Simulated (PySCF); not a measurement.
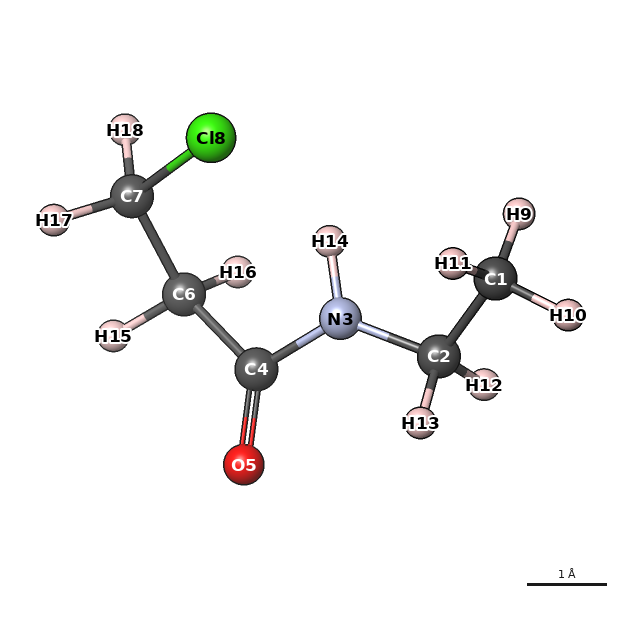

Geometry: a frame of a GFN2-xTB molecular-dynamics simulation, not a minimum.

Which hydrogen bonds does the structure hold? Count O, N, F, S and Cl donors.

```
     D–H···A  D–H (Å)  H···A (Å)  angle (°)            kind
N3–H14···Cl8     1.01       2.24        127  intramolecular
```

The PBE0/pcSseg-1 NMR shielding run behind this (18 atoms in its input) took 88 s of wall time on one thread (processor not recorded).
